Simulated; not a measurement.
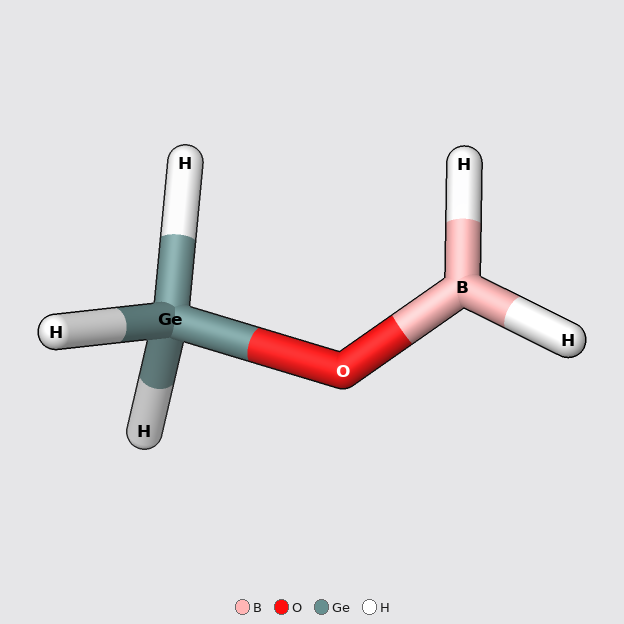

The computed structure is the end point of a PBE-D4/def2-SVP optimisation. No frequency run is at hand to confirm it as a minimum. Properties computed with RKS PBE-D4/def2-SVP.

What is the dispersion correction?

Answer. −11.3 kJ/mol.

Give the dipole moment at this level.

Answer. 2.26 D.

Time and hardware: the run behind this (8 atoms in its input) took 14 s (wall time) on 2 threads of Arm Neoverse V1. The host was shared, so the time is rough. The program was a development build.
